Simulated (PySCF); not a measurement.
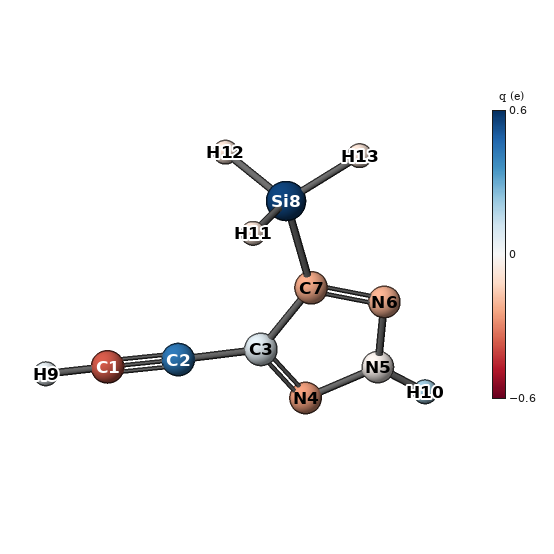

Atoms are coloured by their Mulliken charges. The computed structure is the end point of a GFN2-xTB optimisation. No frequency run is at hand to confirm it as a minimum. Properties computed with PBE0/pcSseg-1, gas phase (PySCF 2.14.0).

Which atom carries the highest charge (most positive or least negative)?

Answer. Si8 (0.55 e).

And the lowest?

Answer. C1 (−0.37 e).

Give the Mulliken charges atom by atom.

```json
{"atom": "C1", "value (e)": "−0.37"}
{"atom": "C2", "value (e)": "0.44"}
{"atom": "C3", "value (e)": "0.07"}
{"atom": "N4", "value (e)": "−0.25"}
{"atom": "N5", "value (e)": "−0.02"}
{"atom": "N6", "value (e)": "−0.22"}
{"atom": "C7", "value (e)": "−0.23"}
{"atom": "Si8", "value (e)": "0.55"}
{"atom": "H9", "value (e)": "0.05"}
{"atom": "H10", "value (e)": "0.21"}
{"atom": "H11", "value (e)": "−0.08"}
{"atom": "H12", "value (e)": "−0.08"}
{"atom": "H13", "value (e)": "−0.08"}
```

Mulliken values depend strongly on the basis set and can even reverse the polarity of a bond. The geometry is semi-empirical. Around Si such bond lengths and angles can be off by a tenth of an ångström or more and by several degrees, and values that hang on the shape move with them.

Cost: the PBE0/pcSseg-1 NMR shielding run behind this (13 atoms in its input) took 21 s on one thread of Intel Xeon Platinum 8559C, with a peak memory of 0.74 GiB. The host was shared, so the time is rough.
